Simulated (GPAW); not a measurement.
# Near-edge structure at the Rh L₃ edge of CaRhO3 (Cmcm)

What does one-electron theory with a core hole give for the Rh L₃ edge of CaRhO3 (Cmcm)?

Method: X-ray absorption from dipole matrix elements to empty bands, plane-wave PAW LDA, in GPAW 26.7.0.

## (1) Starting point

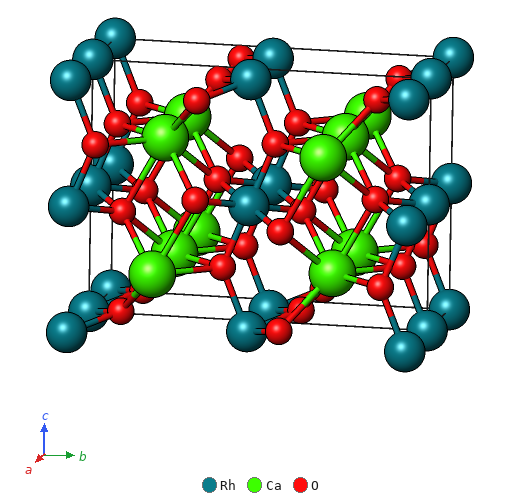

The cell as given, slightly off an axis (rhodium blue, calcium green, oxygen red). 2×1×1 cells are drawn. This picture shows the conventional cell, with its axes. Some periodic images of atoms are drawn too.

Coordinates:

```xyz
10
Lattice="1.5566 -4.9010 0.0000 1.5566 4.9010 0.0000 0.0000 0.0000 7.2976" Properties=species:S:1:pos:R:3 pbc="T T T"
Rh    0.0000    0.0000    3.6488
Rh    0.0000    0.0000    0.0000
Ca    1.5566    2.4489    1.8244
Ca    1.5566   -2.4489    5.4732
O     1.5566   -1.2408    3.2679
O     1.5566    1.2408    4.0297
O     1.5566   -1.2408    0.3809
O     1.5566    1.2408    6.9167
O     1.5566   -4.1608    1.8244
O     1.5566    4.1608    5.4732
```

## (2) The field without a hole

A plain self-consistent run shows whether there is a gap, which decides the set-up of the core-hole run.

Contents of scf.py:

```python
import numpy as np
from ase import Atoms
from ase.parallel import parprint, paropen
from gpaw import GPAW, PW, FermiDirac, Mixer, MixerDif, setup_paths
from gpaw.test import gen
setup_paths.insert(0, '.')
gen('Rh', name='nch2p', xcname='LDA', corehole=(2, 1, 0), write_xml=True)
from gpaw.mpi import world
world.barrier()

atoms = Atoms('Rh2Ca2O6',
    cell=[[1.55657091, -4.90096094, 0],
     [1.55657091, 4.90096094, 0],
     [0, 0, 7.29758608]],
    scaled_positions=[[0, 0, 0.5],
     [0, 0, 0],
     [0.25016297, 0.74983703, 0.25],
     [0.74983703, 0.25016297, 0.75],
     [0.62658867, 0.37341133, 0.44780441],
     [0.37341133, 0.62658867, 0.55219559],
     [0.62658867, 0.37341133, 0.05219559],
     [0.37341133, 0.62658867, 0.94780441],
     [0.92449105, 0.07550895, 0.25],
     [0.07550895, 0.92449105, 0.75]],
    pbc=True)
atoms.calc = calc = GPAW(legacy_gpaw=True, mode=PW(500), xc='LDA', setups={0: 'nch2p'},
    kpts={'size': (8, 8, 4), 'gamma': True}, occupations=FermiDirac(0.05),
    charge=0, mixer=Mixer(0.1, 5, 50), maxiter=150,
    convergence={'density': 0.0001}, txt='scf.txt')
energy = atoms.get_potential_energy() + calc.get_reference_energy()
ef = calc.get_fermi_level()
out = dict(energy=energy, fermi=ef, forces=atoms.get_forces().tolist())
parprint(f'all-electron energy {energy:.4f} eV, Fermi level {ef:.4f} eV')
ev = np.array([[calc.get_eigenvalues(k, s) for k in range(len(calc.get_ibz_k_points()))] for s in range(calc.get_number_of_spins())])
out['homo'], out['lumo'], out['counts'] = ev[ev < ef].max(), ev[ev > ef].min(), sorted(set((ev < ef).sum((0, 2)).tolist()))
out['filled'] = (ev[:, 0] < ef).sum(1).tolist()
import json
with paropen('out.json', 'w') as f:
    json.dump(out, f)
```

Command:

```
OMP_NUM_THREADS=1 mpirun -n 4 gpaw python scf.py
```

Numbers of over 12 decimals in the logs are rounded to 6 here.

Output:

```text
Input parameters:
  convergence: {density: 0.0001}
  kpts: {gamma: True,
         size: (8, 8, 4)}
  maxiter: 150
  mixer: {backend: pulay,
          beta: 0.1,
          method: separate,
          nmaxold: 5,
          weight: 50}
  mode: {ecut: 500.0,
         name: pw}
  occupations: {fixmagmom: False,
                name: fermi-dirac,
                width: 0.05}
  setups: {0: nch2p}

Initialize ...

[... PAW data sets ...]

Reference energy: -309118.534586  # eV

Spin-paired calculation

[... convergence settings ...]
Symmetries present (total): 4
  [... symmetry matrices ...]

256 k-points: 8 x 8 x 4 Monkhorst-Pack grid + [1/16,1/16,1/8]
78 k-points in the irreducible part of the Brillouin zone
       k-points in crystal coordinates                weights
   0:     0.00000000    0.00000000    0.00000000          1/256
   1:     0.00000000    0.00000000    0.25000000          2/256
   2:     0.00000000    0.00000000    0.50000000          1/256
   3:     0.12500000   -0.12500000   -0.25000000          2/256
   4:     0.12500000   -0.12500000    0.00000000          2/256
   5:     0.12500000   -0.12500000    0.25000000          2/256
   6:     0.12500000   -0.12500000    0.50000000          2/256
   7:     0.12500000    0.00000000   -0.25000000          4/256
   8:     0.12500000    0.00000000    0.00000000          4/256
   9:     0.12500000    0.00000000    0.25000000          4/256
          ...
  77:     0.50000000    0.50000000    0.50000000          1/256

Wave functions: Plane wave expansion
  Cutoff energy: 500.000 eV
  Number of coefficients (min, max): 2806, 2860
  Pulay-stress correction: 0.000000 eV/Ang^3 (de/decut=0.000000)
  Using FFTW library
  Wavefunction extrapolation:
    Improved wavefunction reuse through dual PAW basis

Occupation numbers: Fermi-Dirac:
  width: 0.0500  # eV

Eigensolver
   Davidson(niter=2)

Densities:
  Coarse grid: 27*27*40 grid
  Fine grid: 54*54*80 grid
  Total Charge: 0.000000

Density mixing:
  Method: separate
  Backend: pulay
  Linear mixing parameter: 0.1
  old densities: 5
  Width of damping distribution: 1.1
  Damping of long wavelength oscillations: 50

[... Hamiltonian set-up ...]
Number of atoms: 10
Number of atomic orbitals: 58
Number of bands in calculation: 56
Number of valence electrons: 86
Bands to converge: occupied

... initialized

Initializing position-dependent things.

Density initialized from atomic densities
Creating initial wave functions:
  56 bands from LCAO basis set

                 O
               O

               O
          RhCa
                Ca
             O

          RO O

Atomic positions and initial magnetic moments

Positions:
   0 Rh     0.000000    0.000000    3.648793    ( 0.0000,  0.0000,  0.0000)
   1 Rh     0.000000    0.000000    0.000000    ( 0.0000,  0.0000,  0.0000)
   2 Ca     1.556571    2.448883    1.824397    ( 0.0000,  0.0000,  0.0000)
   3 Ca     1.556571   -2.448883    5.473190    ( 0.0000,  0.0000,  0.0000)
   4 O      1.556571   -1.240812    3.267891    ( 0.0000,  0.0000,  0.0000)
   5 O      1.556571    1.240812    4.029695    ( 0.0000,  0.0000,  0.0000)
   6 O      1.556571   -1.240812    0.380902    ( 0.0000,  0.0000,  0.0000)
   7 O      1.556571    1.240812    6.916684    ( 0.0000,  0.0000,  0.0000)
   8 O      1.556571   -4.160828    1.824397    ( 0.0000,  0.0000,  0.0000)
   9 O      1.556571    4.160828    5.473190    ( 0.0000,  0.0000,  0.0000)

Unit cell:
           periodic     x           y           z      points  spacing
  1. axis:    yes    1.556571   -4.900961    0.000000    27     0.1099
  2. axis:    yes    1.556571    4.900961    0.000000    27     0.1099
  3. axis:    yes    0.000000    0.000000    7.297586    40     0.1824

  Lengths:   5.142211   5.142211   7.297586
  Angles:   90.000000  90.000000 144.759758

Effective grid spacing dv^(1/3) = 0.1563

iter:   1   -86.368354
iter:   2   -77.864726   -0.74  -1.06
iter:   3   -73.840080   -0.67  -1.23
iter:   4   -73.670871   -2.26  -1.54
iter:   5   -73.610496   -2.60  -1.53
iter:   6   -73.310937   -2.31  -1.66
iter:   7   -73.304481   -3.34  -2.49
iter:   8   -73.303353c  -4.13  -2.69
iter:   9   -73.305024c  -4.42  -2.81
iter:  10   -73.302510c  -4.69  -2.77
iter:  11   -73.302404c  -5.51  -3.20
iter:  12   -73.302351c  -6.14  -3.30
iter:  13   -73.302253c  -5.60  -3.38
iter:  14   -73.302191c  -6.22  -3.50
iter:  15   -73.302209c  -6.57  -3.69
iter:  16   -73.302215c  -7.13  -4.33c
iter:  17   -73.302211c  -7.92c -4.55c

Converged after 17 iterations.

Dipole moment: (0.000000, -0.000000, -0.000000) |e|*Ang

Energy contributions relative to reference atoms: (reference = -309118.534586)

Kinetic:        +20.084648
Potential:      -21.034959
External:        +0.000000
XC:             -70.448779
Entropy (-ST):   -0.085351
Local:           -1.860445
SIC:             +0.000000
--------------------------
Free energy:    -73.344887
Extrapolated:   -73.302211

Showing only first 2 kpts
 Kpt  Band  Eigenvalues  Occupancy
  0    41      6.64060    1.95757
  0    42      6.78573    1.43370
  0    43      7.06221    0.01989
  0    44      8.92211    0.00000

  1    41      6.80723    1.24440
  1    42      6.83832    0.93868
  1    43      6.86603    0.67386
  1    44      8.97678    0.00000

Fermi level: 6.83218

No gap
No difference between direct/indirect transitions

Forces in eV/Ang:
  0 Rh    0.00000    0.00000    0.00000
  1 Rh    0.00000    0.00000    0.00000
  2 Ca    0.00000    0.00340   -0.00029
  3 Ca    0.00000   -0.00340    0.00029
  4 O     0.00000    0.15936    0.14102
  5 O     0.00000   -0.15936   -0.14102
  6 O     0.00000    0.15951   -0.14131
  7 O     0.00000   -0.15951    0.14131
  8 O     0.00000   -0.20094   -0.00031
  9 O     0.00000    0.20094    0.00031
Scalar-relativistic atomic LDA calculation for Rh (Rhodium, Z=45)
Core hole in 2p state (2p occupation: 6.0)
750 radial gridpoints.
|------------------------------------------------|
|------------------------------------------------|
[... the atom generator's iteration count ...]

Energy contributions:
-------------------------
Kinetic:    +4943.601068
XC:          -133.806820
Potential:  -9587.541699
-------------------------
Total:      -4777.747452

state      eigenvalue         ekin         rmax
-----------------------------------------------
1s^2.0 :  -844.799541  1071.642816        0.021
2s^2.0 :  -122.540305   219.243051        0.120
2p^6.0 :  -109.972650   210.247043        0.096
3s^2.0 :   -21.878604    59.694416        0.352
3p^6.0 :   -17.734596    55.436348        0.345
3d^10.0:   -11.061686    49.656667        0.291
4s^2.0 :    -3.031369    14.629350        0.880
4p^6.0 :    -1.857314    12.004495        0.942
4d^8.0 :    -0.225910     6.142971        1.148
5s^1.0 :    -0.168376     1.344051        2.632
5p^0.0 :    -0.035593     0.523604        3.767
-----------------------------------------------
(units: Bohr and Hartree)

Generating PAW setup
Kinetic energy of the core from tauc = 4931.106195907298
Cutoffs:
rc(s)=2.400
rc(p)=2.610
rc(d)=2.350
rc(vbar)=2.390
rc(comp)=2.290
rc(nct)=2.610

Kinetic energy of the core states: 4821.086280
Charge: 0.0
Core electrons: 30.0
Valence electrons: 15.0
Pseudo-core charge: 0.089799
Shape function alpha=1.907
Pseudo-electron charge 5.883407
state    eigenvalue         norm
--------------------------------
5s(1) :    -0.168376     1.017377
*s    :     0.831624
4p(6) :    -1.857314     0.120652
5p(0) :    -0.035593     0.998302
4d(8) :    -0.225910     0.506540
*d    :     0.774090
--------------------------------

Diagonalizing with gridspacing h=0.050

state   all-electron     PAW
-------------------------------
5s:      -0.168376    -0.168508
4p:      -1.857314    -1.857524
4d:      -0.225910    -0.226752
*f:                    0.069742
-------------------------------
all-electron energy -309191.8368 eV, Fermi level 6.8322 eV
```

The job ended after 100 s (4 MPI ranks of Arm Neoverse V2, shared host; peak memory 0.32 GiB; 6.6 min of CPU time).

The mesh shows no gap, so the system is treated as a metal and the core electron is put at the Fermi level (neutral cell).

## (3) Spectrum without a core hole, Rh atom 1

This cheap baseline ignores the attraction of the hole: it shows the absorber's empty states as they are in the ground state. The data set with a hole of occupation 0 only carries the core orbital.

The absorber has 2 O at 1.97 Å and 4 O at 2.03 Å (octahedral, site symmetry 2/m).

Contents of xas.py:

```python
import numpy as np
from ase import Atoms
from ase.parallel import parprint, paropen
from gpaw import GPAW, PW, FermiDirac, Mixer, MixerDif, setup_paths
from gpaw.test import gen
setup_paths.insert(0, '.')
gen('Rh', name='nch2p', xcname='LDA', corehole=(2, 1, 0), write_xml=True)
from gpaw.mpi import world
world.barrier()

atoms = Atoms('Rh2Ca2O6',
    cell=[[1.55657091, -4.90096094, 0],
     [1.55657091, 4.90096094, 0],
     [0, 0, 7.29758608]],
    scaled_positions=[[0, 0, 0.5],
     [0, 0, 0],
     [0.25016297, 0.74983703, 0.25],
     [0.74983703, 0.25016297, 0.75],
     [0.62658867, 0.37341133, 0.44780441],
     [0.37341133, 0.62658867, 0.55219559],
     [0.62658867, 0.37341133, 0.05219559],
     [0.37341133, 0.62658867, 0.94780441],
     [0.92449105, 0.07550895, 0.25],
     [0.07550895, 0.92449105, 0.75]],
    pbc=True)
atoms.calc = calc = GPAW(legacy_gpaw=True, mode=PW(500), xc='LDA', setups={0: 'nch2p'},
    kpts={'size': (11, 11, 5), 'gamma': True}, occupations=FermiDirac(0.1),
    charge=0, mixer=Mixer(0.1, 5, 50), maxiter=150,
    convergence={'density': 0.0001}, txt='scf.txt')
energy = atoms.get_potential_energy() + calc.get_reference_energy()
ef = calc.get_fermi_level()
out = dict(energy=energy, fermi=ef, forces=atoms.get_forces().tolist())
parprint(f'all-electron energy {energy:.4f} eV, Fermi level {ef:.4f} eV')
ev = np.array([[calc.get_eigenvalues(k, s) for k in range(len(calc.get_ibz_k_points()))] for s in range(calc.get_number_of_spins())])
out['homo'], out['lumo'], out['counts'] = ev[ev < ef].max(), ev[ev > ef].min(), sorted(set((ev < ef).sum((0, 2)).tolist()))
out['filled'] = (ev[:, 0] < ef).sum(1).tolist()

from ase.units import Ha
from gpaw.xas import dipole_matrix_elements
nb = int(calc.get_number_of_electrons() / 2) + 79
top, nb = nb, nb + 8 + nb // 12
nscf = calc.fixed_density(kpts={'size': (9, 9, 4), 'gamma': True}, nbands=nb,
    convergence={'bands': top, 'eigenstates': 1e-5}, maxiter=60, txt='nscf.txt')
cell = atoms.cell.array
ops = [cell.T @ U.T @ np.linalg.inv(cell.T) for U in nscf.wfs.kd.symmetry.op_scc]
E = np.arange(-25, 34, 0.1)
fwhm = np.interp(E, [4, 25], [2.13, 3.5])
Y, X, zero, highest = 0, 0, 1e9, 1e9
for spin in range(nscf.get_number_of_spins()):
    wfs = nscf.wfs
    A = dipole_matrix_elements(wfs.setups[0])
    eps = np.zeros((wfs.kd.nibzkpts, nb))
    d = np.zeros((3, A.shape[1], wfs.kd.nibzkpts, nb), complex)
    for kpt in wfs.kpt_u:
        if kpt.s == spin and 0 in kpt.P_ani:
            eps[kpt.k] = kpt.eps_n * Ha
            d[:, :, kpt.k] = (kpt.weight * wfs.nspins / 2) ** 0.5 * np.inner(A, kpt.P_ani[0])
    world.sum(eps)
    world.sum(d)
    T = np.einsum('amkn,bmkn->abkn', d, d.conj()).real
    T = sum(np.einsum('ai,ijkn,bj->abkn', R, T, R) for R in ops) / len(ops)
    empty = eps > ef
    zero, highest = min(zero, eps[empty].min()), min(highest, eps[:, top - 1].min())
    lines = [(eps, T, empty)] if spin == 0 else lines + [(eps, T, empty)]
for eps, T, empty in lines:
    f = np.einsum('aakn->akn', T).reshape(3, -1)
    x = eps.ravel() - zero
    w = np.interp(x, E, fwhm) / 2.35482
    g = np.exp(-0.5 * ((E[:, None] - x) / w) ** 2) / (w * (2 * np.pi) ** 0.5)
    Y = Y + (f * empty.ravel()) @ g.T
    X = X + (f * ~empty.ravel()) @ g.T
out.update(E=E.round(2).tolist(), xas=Y.tolist(), xes=X.tolist(), zero=zero, valid=highest - zero, nk=len(eps), nb=nb)
for i in range(0, len(E), 10):
    parprint(f'{E[i]:7.2f}', *(f'{v:10.3e}' for v in Y[:, i]))
import json
with paropen('out.json', 'w') as f:
    json.dump(out, f)
```

Command:

```
OMP_NUM_THREADS=1 mpirun -n 4 gpaw python xas.py
```

Output:

```text
Input parameters:
  convergence: {density: 0.0001}
  kpts: {gamma: True,
         size: (11, 11, 5)}
  maxiter: 150
  mixer: {backend: pulay,
          beta: 0.1,
          method: separate,
          nmaxold: 5,
          weight: 50}
  mode: {ecut: 500.0,
         name: pw}
  occupations: {fixmagmom: False,
                name: fermi-dirac,
                width: 0.1}
  setups: {0: nch2p}

Initialize ...

[...]
*d    :     0.774090
--------------------------------

Diagonalizing with gridspacing h=0.050

state   all-electron     PAW
-------------------------------
5s:      -0.168376    -0.168508
4p:      -1.857314    -1.857524
4d:      -0.225910    -0.226752
*f:                    0.069742
-------------------------------
all-electron energy -309191.8690 eV, Fermi level 6.8444 eV
[...]
32.00  4.210e-06  3.800e-06  3.835e-06
  33.00  3.951e-06  3.789e-06  3.843e-06
[key lines of the parts left out:]
Converged after 17 iterations.
Dipole moment: (0.000000, -0.000000, -0.000000) |e|*Ang
Free energy:    -73.454524
Fermi level: 6.84439
```

It took 6.4 min on 4 MPI ranks; peak memory 0.75 GiB.

The Rh L₃ spectrum, Rh atom 1, no core hole (energy from the lowest empty level; intensity scaled to a mean of 1 over the first 20 eV; polarised curves are means over the symmetry-equivalent atoms):

```
E (eV)  isotropic  ε ∥ x  ε ∥ y  ε ∥ z
  -2.0       0.09   0.10   0.04   0.12
  -0.5       1.08   1.29   0.54   1.42
   1.0       2.78   3.26   2.47   2.62
   2.5       4.95   5.35   4.94   4.56
   4.0       1.81   1.56   1.54   2.34
   5.5       0.33   0.28   0.29   0.41
   7.0       0.35   0.30   0.39   0.36
   8.5       0.19   0.17   0.22   0.18
  10.0       0.12   0.09   0.16   0.11
  11.5       0.20   0.14   0.27   0.18
  13.0       0.37   0.30   0.47   0.33
  14.5       0.52   0.50   0.59   0.48
  16.0       0.52   0.54   0.51   0.52
  17.5       0.43   0.44   0.39   0.47
  19.0       0.43   0.42   0.39   0.48
  20.5       0.49   0.47   0.49   0.51
  22.0       0.52   0.50   0.58   0.48
  23.5       0.51   0.50   0.58   0.45
  25.0       0.55   0.54   0.59   0.53
  26.5       0.65   0.67   0.62   0.66
  28.0       0.69   0.75   0.61   0.71
  29.5       0.61   0.68   0.56   0.60
  31.0       0.50   0.54   0.48   0.48
```

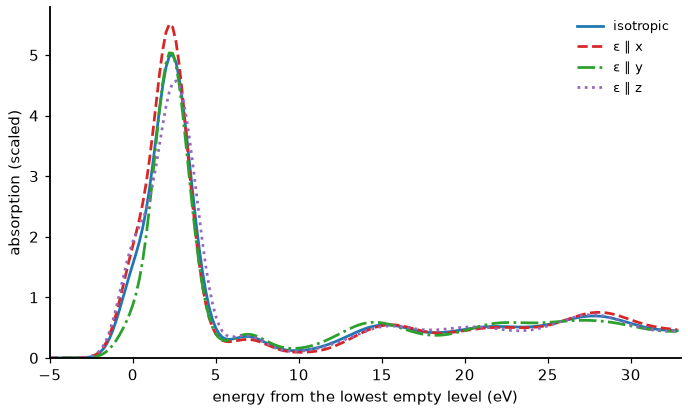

The Rh L₃ edge, Rh atom 1, no core hole: main maxima at 2.4, 15.2 and 27.8 eV.

Main maxima below 30 eV (height): 2.4 eV (5.01), 15.2 eV (0.54) and 27.8 eV (0.69). At an L edge the dipole rule selects empty d (and weakly s) states on the absorber, and the strong line at the onset measures the empty part of its d band.

The same matrix elements for filled bands give the Rh L₃ emission of Rh atom 1 (ground-state approximation; energy from the lowest empty level, largest value 1):

```
E (eV)  emission
 -24.0      0.00
 -22.5      0.00
 -21.0      0.00
 -19.5      0.00
 -18.0      0.01
 -16.5      0.01
 -15.0      0.00
 -13.5      0.00
 -12.0      0.00
 -10.5      0.00
  -9.0      0.01
  -7.5      0.15
  -6.0      0.53
  -4.5      0.50
  -3.0      0.36
  -1.5      0.80
   0.0      0.76
   1.5      0.09
   3.0      0.00
```

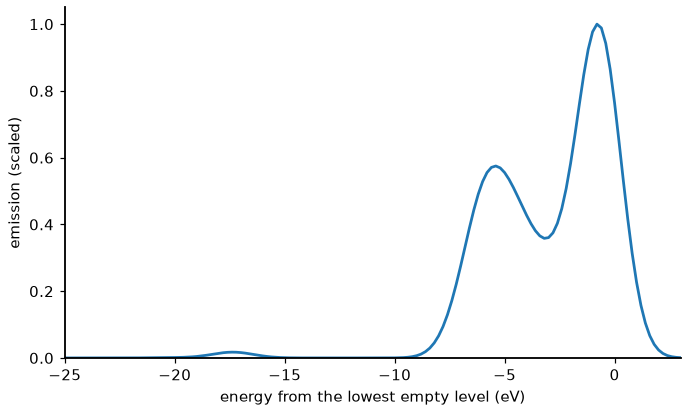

X-ray emission from the filled bands.

Emission maxima: -5.4 eV (0.58) and -0.8 eV (1.00).

## (4) Supercell without a hole, the energy reference

The photon energy needs a difference of total energies, so the cell and mesh of the coming hole run are first run without a hole.

Contents of scf.py:

```python
import numpy as np
from ase import Atoms
from ase.parallel import parprint, paropen
from gpaw import GPAW, PW, FermiDirac, Mixer, MixerDif, setup_paths
from gpaw.test import gen
setup_paths.insert(0, '.')
gen('Rh', name='nch2p', xcname='LDA', corehole=(2, 1, 0), write_xml=True)
from gpaw.mpi import world
world.barrier()

atoms = Atoms('Rh6Ca6O18',
    cell=[[4.66971273, 4.90096094, 0],
     [-4.66971273, 4.90096094, 0],
     [0, 0, 7.29758608]],
    scaled_positions=[[0, 0, 0.5],
     [0.33333333, 0.66666667, 0.5],
     [0.66666667, 0.33333333, 0.5],
     [0, 0, 0],
     [0.33333333, 0.66666667, 0],
     [0.66666667, 0.33333333, 0],
     [0.4165037, 0.08317036, 0.25],
     [0.74983703, 0.74983703, 0.25],
     [0.08317036, 0.4165037, 0.25],
     [0.91682964, 0.5834963, 0.75],
     [0.25016297, 0.25016297, 0.75],
     [0.5834963, 0.91682964, 0.75],
     [0.040078, 0.70674466, 0.44780441],
     [0.37341133, 0.37341133, 0.44780441],
     [0.70674466, 0.040078, 0.44780441],
     [0.29325534, 0.959922, 0.55219559],
     [0.62658867, 0.62658867, 0.55219559],
     [0.959922, 0.29325534, 0.55219559],
     [0.040078, 0.70674466, 0.05219559],
     [0.37341133, 0.37341133, 0.05219559],
     [0.70674466, 0.040078, 0.05219559],
     [0.29325534, 0.959922, 0.94780441],
     [0.62658867, 0.62658867, 0.94780441],
     [0.959922, 0.29325534, 0.94780441],
     [0.74217562, 0.40884228, 0.25],
     [0.07550895, 0.07550895, 0.25],
     [0.40884228, 0.74217562, 0.25],
     [0.59115772, 0.25782438, 0.75],
     [0.92449105, 0.92449105, 0.75],
     [0.25782438, 0.59115772, 0.75]],
    pbc=True)
atoms.calc = calc = GPAW(legacy_gpaw=True, mode=PW(500), xc='LDA', setups={0: 'nch2p'},
    kpts={'size': (4, 4, 4), 'gamma': True}, occupations=FermiDirac(0.1),
    charge=0, mixer=Mixer(0.1, 5, 50), maxiter=150,
    convergence={'density': 0.0001}, txt='scf.txt')
energy = atoms.get_potential_energy() + calc.get_reference_energy()
ef = calc.get_fermi_level()
out = dict(energy=energy, fermi=ef, forces=atoms.get_forces().tolist())
parprint(f'all-electron energy {energy:.4f} eV, Fermi level {ef:.4f} eV')
ev = np.array([[calc.get_eigenvalues(k, s) for k in range(len(calc.get_ibz_k_points()))] for s in range(calc.get_number_of_spins())])
out['homo'], out['lumo'], out['counts'] = ev[ev < ef].max(), ev[ev > ef].min(), sorted(set((ev < ef).sum((0, 2)).tolist()))
out['filled'] = (ev[:, 0] < ef).sum(1).tolist()
import json
with paropen('out.json', 'w') as f:
    json.dump(out, f)
```

Command:

```
OMP_NUM_THREADS=1 mpirun -n 4 gpaw python scf.py
```

Output:

```text
Input parameters:
  convergence: {density: 0.0001}
  kpts: {gamma: True,
         size: (4, 4, 4)}
  maxiter: 150
  mixer: {backend: pulay,
          beta: 0.1,
          method: separate,
          nmaxold: 5,
          weight: 50}
  mode: {ecut: 500.0,
         name: pw}
  occupations: {fixmagmom: False,
                name: fermi-dirac,
                width: 0.1}
  setups: {0: nch2p}

Initialize ...

[...]
*s    :     0.831624
4p(6) :    -1.857314     0.120652
5p(0) :    -0.035593     0.998302
4d(8) :    -0.225910     0.506540
*d    :     0.774090
--------------------------------

Diagonalizing with gridspacing h=0.050

state   all-electron     PAW
-------------------------------
5s:      -0.168376    -0.168508
4p:      -1.857314    -1.857524
4d:      -0.225910    -0.226752
*f:                    0.069742
-------------------------------
all-electron energy -927575.6020 eV, Fermi level 6.8465 eV
[key lines of the parts left out:]
Converged after 23 iterations.
Dipole moment: (0.000000, -0.000000, -0.000000) |e|*Ang
Free energy:   -220.363932
Fermi level: 6.84649
```

It took 7 min on 4 MPI ranks; peak memory 0.66 GiB.

Reference energy: -927575.602 eV with the cores included.

(Continued in part 2 of 3.)

[Banner, clock and machine lines of the logs are left out without a mark of their own.]

[Logs are printed without paths, hosts, clocks, repeated set-up lines and the standing remarks that a program may print on its own settings, such as how far it seeks lower states.]

[Hosts, paths, dates, database ids (printed as entryN), source tags and the programs' standing remarks are cut or masked in the printed files.]

[Lists of maxima count a maximum above −3 eV only where it reaches 4 % of the highest in the window and stands out from its surroundings by 2 % of it (1.5 % where it reaches 55 %); shoulders and weaker maxima are passed over, and of the rest the first, up to two pre-edge ones and the few strongest are named.]
